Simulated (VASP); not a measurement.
# Sn2C: band edges, masses and strain, part 2 of 2

Wanted: where the band edges of Sn2C lie, how heavy the carriers are and how strain moves the gap. The cell is generated by rule, not measured, and may not be a known phase.

VASP 6.6.1, plane waves and PAW; the level of theory is named at each step.

So far. Step 3 (Bands on a dense mesh): Of the bands kept, 3 cross the Fermi level on this path.

The structure was built from a prototype and need not be the compound's stable phase.

## 4. Bands with spin-orbit coupling

This step: PBE, spin-orbit coupling; plane waves and PAW (C, Sn_d); invented cell (VASP 6.6.1).

Spin-orbit coupling can split and shift the band edges, more so for heavy elements, so the bands are solved again with spinors.

INCAR

```
SYSTEM = Sn2C
PREC = Accurate
ENCUT = 520
EDIFF = 1E-06
NELM = 100
ISMEAR = 0
SIGMA = 0.02
LREAL = .FALSE.
ALGO = Normal
GGA = PE
LNONCOLLINEAR = .TRUE.
MAGMOM = 0 0 0 0 0 0 0 0 0
NBANDS = 44
GGA_COMPAT = .FALSE.
LASPH = .TRUE.
LSORBIT = .TRUE.
LORBIT = 11
LWAVE = .FALSE.
LCHARG = .FALSE.
KPAR = 4
ISIF = 2
```

POSCAR

```
Sn2C
1.0
    0.0000000000      2.5927600000      2.5927600000
    2.5927600000      0.0000000000      2.5927600000
    2.5927600000      2.5927600000      0.0000000000
C Sn
1 2
Direct
    0.0000000000      0.0000000000      0.0000000000
    0.2500000000      0.2500000000      0.2500000000
    0.7500000000      0.7500000000      0.7500000000
```

KPOINTS

```
Automatic mesh
0
Gamma
10 10 10
0 0 0
```

KPOINTS_OPT

```
Line mode
16
Line-mode
Reciprocal
  0.00000000   0.00000000   0.00000000 GAMMA
  0.50000000   0.00000000   0.50000000 X

  0.50000000   0.00000000   0.50000000 X
  0.50000000   0.25000000   0.75000000 W

  0.50000000   0.25000000   0.75000000 W
  0.37500000   0.37500000   0.75000000 K

  0.37500000   0.37500000   0.75000000 K
  0.00000000   0.00000000   0.00000000 GAMMA

  0.00000000   0.00000000   0.00000000 GAMMA
  0.50000000   0.50000000   0.50000000 L

  0.50000000   0.50000000   0.50000000 L
  0.62500000   0.25000000   0.62500000 U

  0.62500000   0.25000000   0.62500000 U
  0.50000000   0.25000000   0.75000000 W

  0.50000000   0.25000000   0.75000000 W
  0.50000000   0.50000000   0.50000000 L

  0.50000000   0.50000000   0.50000000 L
  0.37500000   0.37500000   0.75000000 K

  0.62500000   0.25000000   0.62500000 U
  0.50000000   0.00000000   0.50000000 X
```

PAW data sets: C and Sn_d (PBE family, release 64).

Run with:

```
> mpirun -np 4 vasp_ncl
```

The log of the run:

```text
[... set-up lines as in an earlier step ...]
 entering main loop
       N       E                     dE             d eps       ncg     rms          rms(c)
DAV:   1     0.361082614479E+03    0.36108E+03   -0.14496E+04  4528   0.273E+03
DAV:   2     0.516240428752E+02   -0.30946E+03   -0.29495E+03  4136   0.637E+02
DAV:   3    -0.348824392914E+01   -0.55112E+02   -0.52882E+02  4532   0.215E+02
DAV:   4    -0.692752610547E+01   -0.34393E+01   -0.33085E+01  4792   0.560E+01
DAV:   5    -0.702532671073E+01   -0.97801E-01   -0.97539E-01  5228   0.888E+00    0.953E+00
DAV:   6    -0.516462616953E+01    0.18607E+01   -0.34868E+00  5468   0.242E+01    0.497E+00
DAV:   7    -0.516707442221E+01   -0.24483E-02   -0.84079E-01  4608   0.575E+00    0.249E+00
DAV:   8    -0.512406839960E+01    0.43006E-01   -0.68776E-02  6412   0.205E+00    0.892E-01
DAV:   9    -0.511686147391E+01    0.72069E-02   -0.65893E-03  6292   0.969E-01    0.317E-01
DAV:  10    -0.511629337128E+01    0.56810E-03   -0.24941E-03  5712   0.425E-01    0.556E-02
DAV:  11    -0.511627933176E+01    0.14040E-04   -0.34230E-04  4860   0.131E-01    0.197E-02
DAV:  12    -0.511627102888E+01    0.83029E-05   -0.18068E-05  4924   0.442E-02    0.105E-02
DAV:  13    -0.511627230969E+01   -0.12808E-05   -0.90964E-06  4796   0.228E-02    0.825E-03
DAV:  14    -0.511627204687E+01    0.26282E-06   -0.76241E-07  3232   0.990E-03
   1 F= -.51162720E+01 E0= -.51158976E+01  d E =-.748934E-03  mag=    -0.0000    -0.0000    -0.0000
 Start KPOINTS_OPT (optional k-point list driver)
k-point batch [1-47\160]
       N       E                     dE             ncg
DAV:   1     0.174424442701E+05   -0.30028E+05     4544
DAV:   2     0.286983083928E+04   -0.14573E+05     4136
DAV:   3     0.369030667308E+03   -0.25008E+04     4660
DAV:   4     0.232825785914E+03   -0.13620E+03     4808
DAV:   5     0.228694648099E+03   -0.41311E+01     5744
DAV:   6     0.228548722596E+03   -0.14593E+00     6016
DAV:   7     0.228543822370E+03   -0.49002E-02     5920
DAV:   8     0.228543737831E+03   -0.84539E-04     5460
DAV:   9     0.228543736999E+03   -0.83224E-06     3500
[...]
k-point batch [142-160\160]
       N       E                     dE             ncg
DAV:   1     0.381003369300E+05   -0.16189E+05     1812
DAV:   2     0.321074440666E+05   -0.59929E+04     1672
DAV:   3     0.310714588568E+05   -0.10360E+04     1912
DAV:   4     0.310197196871E+05   -0.51739E+02     1924
DAV:   5     0.310181735635E+05   -0.15461E+01     2320
DAV:   6     0.310181111134E+05   -0.62450E-01     2484
DAV:   7     0.310181093612E+05   -0.17522E-02     2412
DAV:   8     0.310181093426E+05   -0.18551E-04     2260
DAV:   9     0.310181093424E+05   -0.27051E-06     1424
```

Wall time 58 s (4 MPI ranks of Intel Xeon 6975P-C (Granite Rapids), shared host); peak memory 1.4 GiB.

From OUTCAR (step 4):

```text
The static configuration has the point symmetry O_h .

 Found     47 irreducible k-points:

   k-points           NKPTS =     47   k-points in BZ     NKDIM =     47   number of bands    NBANDS=     44

   NELECT =      32.0000    total number of electrons

 E-fermi :  17.2964

 k-point     1 :       0.0000    0.0000    0.0000
  band No.  band energies     occupation
    ...
     32      15.3388      1.00000
     33      16.2926      1.00000
     34      16.2926      1.00000
     35      16.2926      1.00000
     36      16.2926      1.00000
     37      21.3637      0.00000
     38      21.3637      0.00000
     39      23.0073      0.00000
     40      23.0073      0.00000
     41      23.4435      0.00000
    ...

 k-point     2 :       0.1000    0.0000    0.0000
  band No.  band energies     occupation
    ...
     32      15.9082      1.00000
     33      16.4479      1.00000
     34      16.4479      1.00000
     35      16.6879      1.00000
     36      16.6879      1.00000
     37      22.0494      0.00000
     38      22.0494      0.00000
     39      22.6605      0.00000
     40      22.6605      0.00000
     41      22.9159      0.00000
    ...

  Total       32.4944895     32.4944895     32.4944895      0.0000000      0.0000000     -0.0000000
  in kB     1493.4935518   1493.4935518   1493.4935518      0.0000000      0.0000000     -0.0000000
  external PRESSURE =    1493.4935518 kB  Pullay stress =       0.0000000 kB

 POSITION                                       TOTAL-FORCE (eV/Angst)
 -----------------------------------------------------------------------------------
      0.00000      0.00000      0.00000        -0.000000      0.000000      0.000000
      1.29638      1.29638      1.29638        -0.000000     -0.000000     -0.000000
      3.88914      3.88914      3.88914         0.000000      0.000000      0.000000
 -----------------------------------------------------------------------------------
    total drift:                                0.000000      0.000000      0.000000

  FREE ENERGIE OF THE ION-ELECTRON SYSTEM (eV)
  ---------------------------------------------------
  free  energy   TOTEN  =        -5.1162720469 eV

  energy  without entropy=       -5.1155231131  energy(sigma->0) =       -5.11589758

 Spin-Orbit-Coupling matrix elements
 Ion:    1  E_soc:     -0.0001338
 Ion:    2  E_soc:     -0.1206561
 Ion:    3  E_soc:     -0.1206561

 total charge
# of ion       s       p       d       tot
------------------------------------------
    1        1.039   1.428   0.000   2.467
    2        1.285   1.521  10.337  13.143
    3        1.285   1.521  10.337  13.143
--------------------------------------------------
tot          3.609   4.469  20.675  28.753

 magnetization (x)
# of ion       s       p       d       tot
------------------------------------------
    1       -0.000   0.000   0.000   0.000
    2       -0.000   0.000   0.000  -0.000
    3        0.000   0.000   0.000   0.000
--------------------------------------------------
tot          0.000   0.000   0.000   0.000

 magnetization (y)
# of ion       s       p       d       tot
------------------------------------------
    1       -0.000   0.000   0.000   0.000
    2        0.000   0.000   0.000   0.000
    3        0.000   0.000   0.000   0.000
--------------------------------------------------
tot         -0.000   0.000   0.000   0.000

 magnetization (z)
# of ion       s       p       d       tot
------------------------------------------
    1        0.000  -0.000   0.000  -0.000
    2       -0.000  -0.000   0.000  -0.000
    3       -0.000  -0.000   0.000  -0.000
--------------------------------------------------
tot         -0.000  -0.000   0.000  -0.000

[... 7 parts as in an earlier step ...]

[... 5 further parts left out ...]
```

LASPH is switched on together with spin-orbit coupling, so the change from the scalar run holds both.

Numbers from this step:

* SCF cycles: 14
* bands: 44
* irreducible k-points: 47
* free energy (TOTEN): -5.116 eV
* energy at zero smearing: -5.116 eV
* Fermi energy: 17.30 eV
* pressure: 149.3 GPa

The spin moment in the PAW sphere vanishes on all atoms.

On-site spin-orbit energy by atom:

```tsv
atom	on-site spin-orbit energy (eV)
C1	0.000
Sn2	-0.121
Sn3	-0.121
```

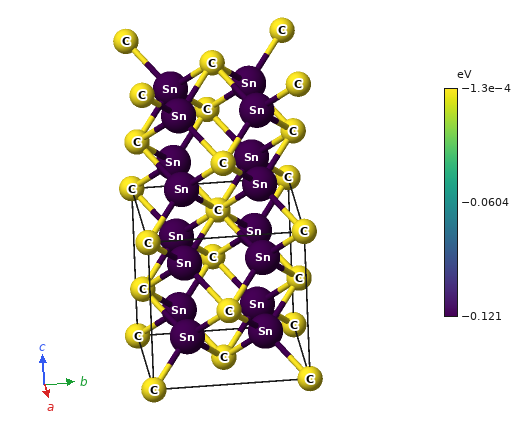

Atoms coloured by on-site spin-orbit energy. 1×1×2 conventional cells are drawn. Some periodic images of atoms are drawn too.

The electronic bands at the labelled points (eV, zero at the Fermi level; # counts the bands kept):

```tsv
point	#7	#8	#9	#10	#11	#12	#13	#14
Γ	-3.71	-3.71	-1.96	-1.96	-1.00	-1.00	-1.00	-1.00
X	-4.40	-4.40	-3.73	-3.73	3.64	3.64	4.90	4.90
W	0.01	0.01	0.35	0.35	0.63	0.63	0.70	0.70
K	-3.61	-3.61	0.01	0.01	2.58	2.58	3.25	3.25
Γ	-3.71	-3.71	-1.96	-1.96	-1.00	-1.00	-1.00	-1.00
L	-4.27	-4.27	-0.11	-0.11	0.30	0.30	1.87	1.87
U	-3.61	-3.61	0.01	0.01	2.58	2.58	3.25	3.25
W	0.01	0.01	0.35	0.35	0.63	0.63	0.70	0.70
L	-4.27	-4.27	-0.11	-0.11	0.30	0.30	1.87	1.87
K	-3.61	-3.61	0.01	0.01	2.58	2.58	3.25	3.25
jump to U	-3.61	-3.61	0.01	0.01	2.58	2.58	3.25	3.25
X	-4.40	-4.40	-3.73	-3.73	3.64	3.64	4.90	4.90
```

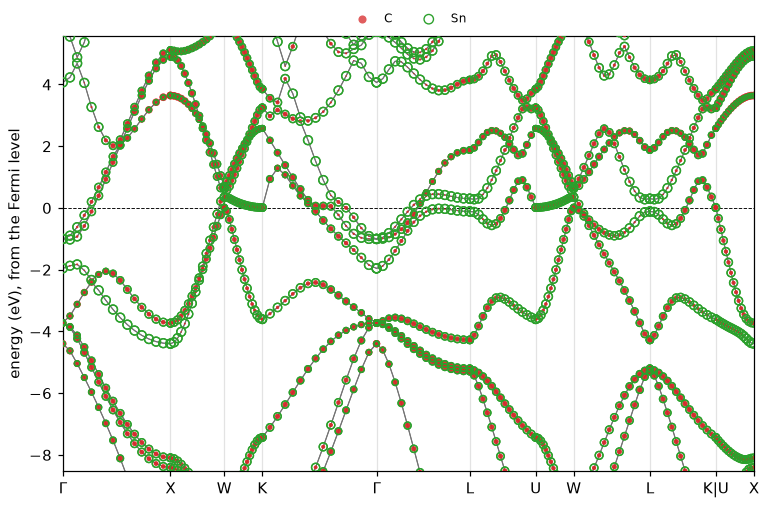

Electronic bands along the path; dots are coloured as in the legend, and their area grows with the weight.

## 5. Orbitals for bands with HSE06

This step: PBE; plane waves and PAW (C, Sn_d); invented cell (VASP 6.6.1).

The hybrid starts from PBE orbitals, which saves many expensive cycles.

INCAR

```
SYSTEM = Sn2C
PREC = Accurate
ENCUT = 520
EDIFF = 1E-05
NELM = 100
ISMEAR = 0
SIGMA = 0.02
LREAL = .FALSE.
ALGO = Normal
GGA = PE
NBANDS = 22
LORBIT = 11
LWAVE = .TRUE.
LCHARG = .FALSE.
KPAR = 4
```

POSCAR is that of step 4.

KPOINTS

```
Automatic mesh
0
Gamma
6 6 6
0 0 0
```

Run with:

```
> mpirun -np 4 vasp_std
```

The log of the run:

```text
[... set-up lines as in an earlier step ...]
 entering main loop
       N       E                     dE             d eps       ncg     rms          rms(c)
DAV:   1     0.261676783311E+03    0.26168E+03   -0.15871E+04   756   0.269E+03
DAV:   2     0.195016165308E+02   -0.24218E+03   -0.23284E+03   710   0.506E+02
DAV:   3    -0.614535199966E+01   -0.25647E+02   -0.24813E+02   794   0.146E+02
DAV:   4    -0.703093325242E+01   -0.88558E+00   -0.87770E+00   836   0.282E+01
DAV:   5    -0.705569094798E+01   -0.24758E-01   -0.24755E-01   890   0.452E+00    0.939E+00
DAV:   6    -0.514516776968E+01    0.19105E+01   -0.38116E+00   940   0.240E+01    0.482E+00
DAV:   7    -0.512646870114E+01    0.18699E-01   -0.62359E-01   794   0.443E+00    0.234E+00
DAV:   8    -0.508277027316E+01    0.43698E-01   -0.46144E-02  1072   0.173E+00    0.458E-01
DAV:   9    -0.507763140823E+01    0.51389E-02   -0.60402E-03  1000   0.110E+00    0.727E-02
DAV:  10    -0.507768913031E+01   -0.57722E-04   -0.13028E-03   980   0.261E-01    0.261E-02
DAV:  11    -0.507767983236E+01    0.92979E-05   -0.43212E-05   788   0.589E-02
   1 F= -.50776798E+01 E0= -.50771805E+01  d E =-.998675E-03
 writing wavefunctions
```

The job ended after 2.4 s (4 MPI ranks; peak memory 0.58 GiB).

Parts of OUTCAR (step 5):

```text
   k-points           NKPTS =     16   k-points in BZ     NKDIM =     16   number of bands    NBANDS=     22

   NELECT =      32.0000    total number of electrons

 E-fermi :  17.1137

 k-point     1 :       0.0000    0.0000    0.0000
  band No.  band energies     occupation
    ...
     14      13.6435      2.00000
     15      13.6435      2.00000
     16      15.9778      2.00000
     17      15.9778      2.00000
     18      15.9778      2.00000
     19      21.3522      0.00000
     20      23.2906      0.00000
     21      23.2907      0.00000
     22      23.2907      0.00000

  Total       32.7072567     32.7072567     32.7072567      0.0000000      0.0000000      0.0000000
  in kB     1503.2726377   1503.2726377   1503.2726377      0.0000000      0.0000000      0.0000000
  external PRESSURE =    1503.2726377 kB  Pullay stress =       0.0000000 kB

 POSITION                                       TOTAL-FORCE (eV/Angst)
 -----------------------------------------------------------------------------------
      0.00000      0.00000      0.00000        -0.000000      0.000000     -0.000000
      1.29638      1.29638      1.29638        -0.000000     -0.000000      0.000000
      3.88914      3.88914      3.88914         0.000000      0.000000     -0.000000
 -----------------------------------------------------------------------------------
    total drift:                                0.000000      0.000000      0.000000

  FREE ENERGIE OF THE ION-ELECTRON SYSTEM (eV)
  ---------------------------------------------------
  free  energy   TOTEN  =        -5.0776798324 eV

  energy  without entropy=       -5.0766811569  energy(sigma->0) =       -5.07718049

[... 6 parts as in an earlier step ...]

[... 10 further parts left out ...]
```

The k-mesh is coarse for a metal.

This step gave:

* SCF cycles: 11
* bands: 22
* irreducible k-points: 16
* free energy (TOTEN): -5.078 eV
* energy at zero smearing: -5.077 eV
* Fermi energy: 17.11 eV
* pressure: 150.3 GPa

The run ends at a pressure of 150.33 GPa.

## 6. Bands with HSE06

This step: HSE06; plane waves and PAW (C, Sn_d); invented cell (VASP 6.6.1).

A quarter of screened exact exchange corrects much of the semilocal gap error; its cost forces a coarser mesh.

INCAR

```
SYSTEM = Sn2C
PREC = Accurate
ENCUT = 520
EDIFF = 1E-06
NELM = 100
ISMEAR = 0
SIGMA = 0.02
LREAL = .FALSE.
ALGO = Normal
LHFCALC = .TRUE.
AEXX = 0.25
GGA = PE
HFSCREEN = 0.2
LASPH = .TRUE.
NBANDS = 22
PRECFOCK = Fast
LORBIT = 11
LWAVE = .FALSE.
LCHARG = .FALSE.
KPAR = 4
ISIF = 2
```

POSCAR is that of step 5.

KPOINTS is that of step 5.

KPOINTS_OPT, as its differences from that of step 4:

```diff
@@ -1,3 +1,3 @@
 Line mode
-16
+8
 Line-mode
```

The WAVECAR or CHGCAR of an earlier step is read.

Run with:

```
> mpirun -np 4 vasp_std
```

The log of the run:

```text
[banner, memory and clock lines left out]
running    4 mpi-ranks, on    1 nodes
 distrk:  each k-point on    1 cores,    4 groups
 distr:  one band on    1 cores,    1 groups

 POSCAR found type information on POSCAR C Sn
 POSCAR found :  2 types and       3 ions
 LDA part: xc-table for (Slater+PW92), standard interpolation
 found WAVECAR, reading the header
 POSCAR, INCAR and KPOINTS ok, starting setup
 FFT: planning ... GRIDC
 FFT: planning ... GRID_SOFT
 FFT: planning ... GRID
 reading WAVECAR
 the WAVECAR file was read successfully
 initial charge from wavefunction
 entering main loop
       N       E                     dE             d eps       ncg     rms          rms(c)
DAV:   1    -0.759305884422E+01   -0.75931E+01   -0.53191E-01   922   0.902E+00    0.132E+00
DAV:   2    -0.759468639491E+01   -0.16276E-02   -0.22688E-02   814   0.168E+00    0.930E-01
DAV:   3    -0.759486944389E+01   -0.18305E-03   -0.44109E-03  1092   0.668E-01    0.625E-01
DAV:   4    -0.759490927737E+01   -0.39833E-04   -0.22370E-04   844   0.130E-01    0.384E-01
DAV:   5    -0.759489845088E+01    0.10826E-04   -0.41431E-05   962   0.623E-02    0.236E-01
DAV:   6    -0.759490508923E+01   -0.66383E-05   -0.17389E-05   862   0.320E-02    0.145E-01
DAV:   7    -0.759490994878E+01   -0.48596E-05   -0.20104E-06   704   0.130E-02    0.872E-02
DAV:   8    -0.759491248974E+01   -0.25410E-05   -0.10071E-06   572   0.780E-03    0.529E-02
DAV:   9    -0.759491255389E+01   -0.64153E-07   -0.36107E-07   460   0.540E-03
   1 F= -.75949126E+01 E0= -.75944132E+01  d E =-.998675E-03
 Start KPOINTS_OPT (optional k-point list driver)
k-point batch [1-16\80]
       N       E                     dE             ncg
DAV:   1     0.392596538788E+04   -0.11550E+05      764
DAV:   2    -0.411395854521E+03   -0.43374E+04      710
DAV:   3    -0.859143971290E+03   -0.44775E+03      830
DAV:   4    -0.878089632033E+03   -0.18946E+02      806
DAV:   5    -0.878572585445E+03   -0.48295E+00     1032
DAV:   6    -0.878584120234E+03   -0.11535E-01      910
DAV:   7    -0.878584649427E+03   -0.52919E-03     1070
DAV:   8    -0.878584658504E+03   -0.90771E-05      636
DAV:   9    -0.878584658944E+03   -0.43950E-06      558
[...]
k-point batch [65-80\80]
       N       E                     dE             ncg
DAV:   1     0.399190672187E+04   -0.16132E+05      748
DAV:   2    -0.435641093546E+03   -0.44275E+04      710
DAV:   3    -0.904098823986E+03   -0.46846E+03      824
DAV:   4    -0.923555044397E+03   -0.19456E+02      818
DAV:   5    -0.924119253460E+03   -0.56421E+00      990
DAV:   6    -0.924136939989E+03   -0.17687E-01      962
DAV:   7    -0.924137751707E+03   -0.81172E-03     1048
DAV:   8    -0.924137784031E+03   -0.32323E-04      656
DAV:   9    -0.924137785324E+03   -0.12931E-05      610
DAV:  10    -0.924137785409E+03   -0.84824E-07      562
```

It took 24 min on 4 MPI ranks; peak memory 1.2 GiB; 1.6 h of CPU time.

Parts of OUTCAR (step 6):

```text
   k-points           NKPTS =     16   k-points in BZ     NKDIM =    216   number of bands    NBANDS=     22

   NELECT =      32.0000    total number of electrons

  exchange ACFDT corr.  =         0.00000000  see jH, gK, PRB 81, 115126

 E-fermi :  17.0853

 k-point     1 :       0.0000    0.0000    0.0000
  band No.  band energies     occupation
    ...
     14      13.0168      2.00000
     15      13.0168      2.00000
     16      15.8000      2.00000
     17      15.8000      2.00000
     18      15.8000      2.00000
     19      21.9574      0.00000
     20      23.9246      0.00000
     21      23.9246      0.00000
     22      23.9246      0.00000

  Total       32.0969543     32.0969543     32.0969543      0.0000000     -0.0000000      0.0000000
  in kB     1475.2222605   1475.2222605   1475.2222605      0.0000000     -0.0000000      0.0000000
  external PRESSURE =    1475.2222605 kB  Pullay stress =       0.0000000 kB

 POSITION                                       TOTAL-FORCE (eV/Angst)
 -----------------------------------------------------------------------------------
      0.00000      0.00000      0.00000        -0.000000      0.000000     -0.000000
      1.29638      1.29638      1.29638         0.000000      0.000000      0.000000
      3.88914      3.88914      3.88914        -0.000000     -0.000000     -0.000000
 -----------------------------------------------------------------------------------
    total drift:                               -0.000000     -0.000000     -0.000000

  FREE ENERGIE OF THE ION-ELECTRON SYSTEM (eV)
  ---------------------------------------------------
  free  energy   TOTEN  =        -7.5949125539 eV

  energy  without entropy=       -7.5939138785  energy(sigma->0) =       -7.59441322

[... 7 parts as in an earlier step ...]

[... 9 further parts left out ...]
```

The PAW data sets were made with PBE, which is usual practice but a small mismatch for other functionals.

This step gave:

```
SCF cycles              : 9
free energy (TOTEN)     : -7.595 eV
energy at zero smearing : -7.594 eV
Fermi energy            : 17.09 eV
pressure                : 147.5 GPa
```

The electronic bands at the labelled points (eV, zero at the Fermi level; # counts the bands kept):

```tsv
point	#1	#2	#3	#4	#5	#6	#7	#8
Γ	-5.03	-4.07	-4.07	-4.07	-1.29	-1.29	-1.29	4.87
X	-13.34	-9.06	-9.06	-4.72	-4.21	4.63	6.00	6.00
W	-12.04	-12.04	-10.48	0.18	0.60	1.02	1.02	7.13
K	-12.69	-12.03	-8.17	-3.93	0.23	3.34	3.87	4.61
Γ	-5.03	-4.07	-4.07	-4.07	-1.29	-1.29	-1.29	4.87
L	-14.62	-5.78	-5.78	-4.73	0.35	0.35	2.33	5.09
U	-12.69	-12.03	-8.17	-3.93	0.23	3.34	3.87	4.61
W	-12.04	-12.04	-10.48	0.18	0.60	1.02	1.02	7.13
L	-14.62	-5.78	-5.78	-4.73	0.35	0.35	2.33	5.09
K	-12.69	-12.03	-8.17	-3.93	0.23	3.34	3.87	4.61
jump to U	-12.69	-12.03	-8.17	-3.93	0.23	3.34	3.87	4.61
X	-13.34	-9.06	-9.06	-4.72	-4.21	4.63	6.00	6.00
```

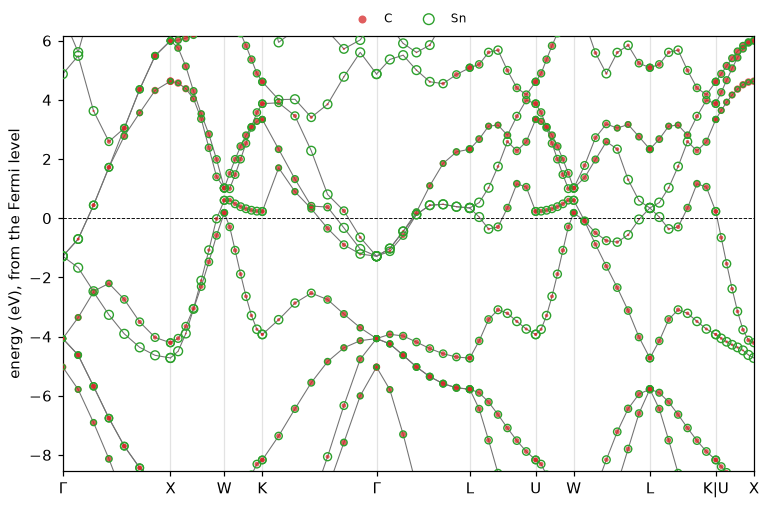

Electronic bands along the path; dots are coloured as in the legend, and their area grows with the weight.

## 7. Summary of results

* gap, PBE: none
* gap with spin-orbit coupling: none
* gap, HSE06 without spin-orbit coupling: none

**Reading.** At this level the bands overlap or touch. Masses were not obtained, since there is no gap at this level. The strain response was not obtained, since there is no gap at this level.

[Lines on the potential files, build, host, timing and source positions are cut from VASP's logs without a mark.]

[Logs are printed without paths, hosts, clocks, repeated set-up lines and the standing remarks that a program may print on its own settings, such as how far it seeks lower states.]

[Hosts, paths, dates, database ids (printed as entryN), source tags and the programs' standing remarks are cut or masked in the printed files.]

[In band tables of VASP the shares of atoms and orbitals are scaled to a sum of 1 inside the atoms' spheres.]
